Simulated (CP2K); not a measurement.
**C3H4O (propargyl alcohol): GFN1-xTB**

What is the energy difference between two shapes of C3H4O (propargyl alcohol) at GFN1-xTB? 

The results are computed with CP2K 2026.2.

2 further runs of the same task are left out: 2 set aside as unsound or not needed.

### Step 1. The structure to begin with

C3H4O has 8 atoms, charge 0, and is taken as a singlet. SMILES: `C#CCO`. The coordinates come from a GFN2-xTB relaxation. This is one conformer, not always the lowest.

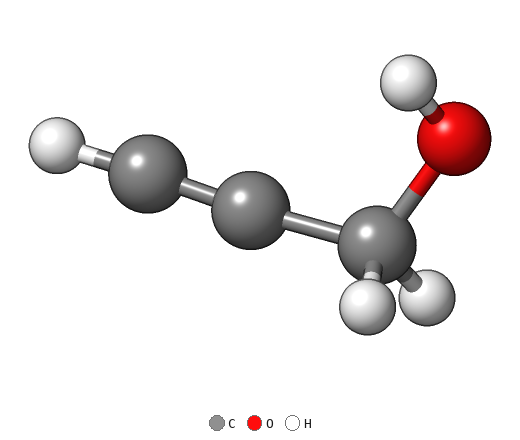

Viewed from a chosen angle; carbon grey, oxygen red, hydrogen white.

### Step 2. Energy and forces at GFN1-xTB

calc.inp

```
&GLOBAL
   PROJECT calc
   RUN_TYPE ENERGY_FORCE
   PRINT_LEVEL MEDIUM
&END GLOBAL
&FORCE_EVAL
   METHOD Quickstep
   &DFT
      &QS
         METHOD XTB
         EPS_DEFAULT 1.0E-10
         &XTB
            GFN_TYPE 1
            CHECK_ATOMIC_CHARGES F
         &END XTB
      &END QS
      # isolated system
      &POISSON
         PERIODIC NONE
         POISSON_SOLVER ANALYTIC
      &END POISSON
      &SCF
         SCF_GUESS ATOMIC
         EPS_SCF 1.0E-07
         MAX_SCF 150
         ADDED_MOS 4
         &DIAGONALIZATION
            ALGORITHM STANDARD
         &END DIAGONALIZATION
         &MIXING
            METHOD BROYDEN_MIXING
            ALPHA 0.4
            NBUFFER 8
         &END MIXING
      &END SCF
      &PRINT
         &MOMENTS
            PERIODIC F
            REFERENCE COM
            MAX_MOMENT 1
         &END MOMENTS
         &MO ON
            ENERGIES T
            OCCUPATION_NUMBERS T
            NDIGITS 6
            &EACH
               QS_SCF 0
            &END EACH
            ADD_LAST NUMERIC
         &END MO
         &HIRSHFELD OFF
         &END HIRSHFELD
      &END PRINT
   &END DFT
   # atoms, cell and kinds
   &SUBSYS
      # vacuum box
      &CELL
         ABC 12.6 13.8 13.3
         PERIODIC NONE
      &END CELL
      &COORD
         C     -0.643740     1.367670    -1.088520
         C     -0.088640     0.647570    -0.309990
         C      0.524080    -0.317570     0.588880
         O     -0.294720    -1.442410     0.834730
         H     -1.108440     2.036170    -1.750250
         H      1.495640    -0.627340     0.168010
         H      0.697640     0.145370     1.565730
         H     -0.581820    -1.809460    -0.008590
      &END COORD
      &TOPOLOGY
         &CENTER_COORDINATES
         &END CENTER_COORDINATES
      &END TOPOLOGY
   &END SUBSYS
   &PRINT
      &FORCES ON
      &END FORCES
   &END PRINT
&END FORCE_EVAL
```

Launch:

```sh
OMP_NUM_THREADS=1 cp2k.psmp -i calc.inp -o calc.out
```

Log:

```text
CP2K| version string:                                       CP2K version 2026.2
[...]
 GLOBAL| Method name                                                        CP2K
[...]
 GLOBAL| Run type                                                   ENERGY_FORCE
[...]
                             - Atoms:                                          8
[...]
                             - Spherical basis functions:                     24
[...]
 Number of electrons:                                                         22
[...]
     1 NoMix/Diag. 0.40E+00    0.0     0.42122719       -13.0351276688 -1.30E+01
[...]
    40 Broy./Diag. 0.40E+00    0.0     0.00000005       -13.1141055704  4.94E-07
  *** SCF run converged in    40 steps ***
[...]
 TB_DIPOLE| Moment [Debye]          0.67189241       0.44000554      -1.27564798
 TB_DIPOLE| Derivative [a.u.]       0.00000000       0.00000000       0.00000000
[...]
 ENERGY| Total FORCE_EVAL ( QS ) energy [hartree]            -13.114105465668523
 FORCES| Atomic forces [hartree/bohr]
 FORCES|   Atom     x               y               z               |f|
 FORCES|      1  3.35049536E-04  7.72855336E-04  3.11220921E-04   8.98010035E-04
 FORCES|      2 -3.00986848E-03 -1.56291137E-03 -1.76331399E-03   3.82246995E-03
 FORCES|      3  2.68406058E-03 -5.94339664E-03  7.26892782E-03   9.76552387E-03
 FORCES|      4  1.41696734E-03  2.83371394E-03 -2.45793710E-03   4.00988602E-03
 FORCES|      5 -2.72114917E-03  4.28773855E-03 -4.17137966E-03   6.57189189E-03
 FORCES|      6  1.17445220E-03 -1.40132466E-04  6.02146839E-04   1.32723619E-03
 FORCES|      7  1.95448443E-03  1.61404181E-03  1.15349288E-03   2.78490327E-03
 FORCES|      8 -1.83399643E-03 -1.86190916E-03 -9.43157713E-04   2.77845192E-03
 FORCES| Sum     3.98986399E-17  1.91036423E-16  8.39064061E-16
 FORCES| Total atomic force                                       8.61461151E-16
[...]
```

Run time: 0.54 s. Hardware: 1 thread of Arm Neoverse N1, shared host; peak memory 0.15 GiB.

### Step 3. The distorted shape, same level

job.inp

```
&GLOBAL
  PROJECT_NAME job
  RUN_TYPE ENERGY_FORCE
  PRINT_LEVEL MEDIUM
&END GLOBAL
&FORCE_EVAL
  METHOD QS
  &DFT
    &QS
      METHOD XTB
      EPS_DEFAULT 1.0E-10
      &XTB
        GFN_TYPE 1
        CHECK_ATOMIC_CHARGES F
      &END XTB
    &END QS
    &POISSON
      PERIODIC NONE
      POISSON_SOLVER ANALYTIC
    &END POISSON
    &SCF
      SCF_GUESS ATOMIC
      EPS_SCF 1.0E-07
      MAX_SCF 150
      ADDED_MOS 4
      &DIAGONALIZATION
        ALGORITHM STANDARD
      &END DIAGONALIZATION
      &MIXING
        METHOD BROYDEN_MIXING
        ALPHA 0.4
        NBUFFER 8
      &END MIXING
    &END SCF
    &PRINT
      &MOMENTS
        PERIODIC F
        REFERENCE COM
        MAX_MOMENT 1
      &END MOMENTS
      &MO ON
        ENERGIES T
        OCCUPATION_NUMBERS T
        NDIGITS 6
        &EACH
          QS_SCF 0
        &END EACH
        ADD_LAST NUMERIC
      &END MO
      &HIRSHFELD OFF
      &END HIRSHFELD
    &END PRINT
  &END DFT
  &SUBSYS
    &CELL
      ABC 12.8 13.8 13.2
      PERIODIC NONE
    &END CELL
    &COORD
      C     -0.631990     1.255385    -1.135589
      C     -0.045845     0.580625    -0.345388
      C      0.520404    -0.303045     0.496527
      O     -0.251459    -1.551518     0.914186
      H     -1.210880     1.977879    -1.702269
      H      1.599292    -0.665084     0.221556
      H      0.716242     0.209779     1.521803
      H     -0.597085    -1.804947     0.051310
    &END COORD
    &TOPOLOGY
      &CENTER_COORDINATES
      &END CENTER_COORDINATES
    &END TOPOLOGY
  &END SUBSYS
  &PRINT
    &FORCES ON
    &END FORCES
  &END PRINT
&END FORCE_EVAL
```

Launch:

```sh
OMP_NUM_THREADS=1 cp2k.psmp -i job.inp -o job.out
```

Log:

```text
CP2K| version string:                                       CP2K version 2026.2
[...]
 GLOBAL| Method name                                                        CP2K
[...]
 GLOBAL| Run type                                                   ENERGY_FORCE
[...]
                             - Atoms:                                          8
[...]
                             - Spherical basis functions:                     24
[...]
 Number of electrons:                                                         22
[...]
     1 NoMix/Diag. 0.40E+00    0.0     0.61908368       -12.9855681003 -1.30E+01
[...]
    40 Broy./Diag. 0.40E+00    0.0     7.9873E-09       -13.0880956577 -9.49E-08
  *** SCF run converged in    40 steps ***
[...]
 TB_DIPOLE| Moment [Debye]          0.54345567       1.01827109      -1.55995236
 TB_DIPOLE| Derivative [a.u.]       0.00000000       0.00000000       0.00000000
[...]
 ENERGY| Total FORCE_EVAL ( QS ) energy [hartree]            -13.088095662116119
 FORCES| Atomic forces [hartree/bohr]
 FORCES|   Atom     x               y               z               |f|
 FORCES|      1 -2.38119982E-02  2.90694338E-02 -2.13269085E-02   4.32074098E-02
 FORCES|      2 -3.28335351E-02  2.72569255E-02 -4.23912649E-02   6.01498159E-02
 FORCES|      3  6.71742925E-02 -8.22575971E-02  1.12633685E-01   1.54806475E-01
 FORCES|      4  2.30096167E-02  5.16827226E-02 -3.30351592E-02   6.55123501E-02
 FORCES|      5  1.25579155E-02 -1.24898044E-02  6.75647673E-03   1.89564352E-02
 FORCES|      6 -3.20296131E-02  9.18183001E-03 -7.73064394E-04   3.33286626E-02
 FORCES|      7 -6.53913042E-03 -1.09970351E-02 -2.43820878E-02   2.75350905E-02
 FORCES|      8 -7.52754779E-03 -1.14464752E-02  2.51832334E-03   1.39293834E-02
 FORCES| Sum     8.06646416E-17 -1.90819582E-16  4.21537805E-16
 FORCES| Total atomic force                                       4.69694601E-16
[...]
```

Wall time 0.54 s (1 thread of Arm Neoverse N1, shared host); peak memory 0.15 GiB.

### Step 4. Results

Level: GFN1-xTB.

```
                                                  quantity         value
                                 first shape: total energy  -13.11411 Eh
    first shape: dipole moment (from atomic charges alone)        1.51 D
                                  first shape: HOMO energy     -12.27 eV
                                  first shape: LUMO energy      -5.63 eV
                                first shape: HOMO–LUMO gap       6.63 eV
                            first shape: dispersion energy  -4.81 kJ/mol
                     first shape: largest force on an atom    0.502 eV/Å
                             distorted shape: total energy  -13.08810 Eh
distorted shape: dipole moment (from atomic charges alone)        1.94 D
                              distorted shape: HOMO energy     -12.25 eV
                              distorted shape: LUMO energy      -6.25 eV
                            distorted shape: HOMO–LUMO gap       6.00 eV
                        distorted shape: dispersion energy  -4.81 kJ/mol
                 distorted shape: largest force on an atom    7.960 eV/Å
                    energy change with the atoms displaced      0.708 eV
```

With the atoms displaced the energy rises by 0.71 eV (16.3 kcal/mol). The first shape isn't relaxed at this level, so the change isn't measured from a minimum. The largest force (first shape) is 0.50 eV/Å: the shape isn't a stationary point for this species at this level. The dipole (first shape) comes from point charges on the atoms alone, without atomic dipoles, so it is partial. The dipole (distorted shape) comes from point charges on the atoms alone, without atomic dipoles, so it is partial.
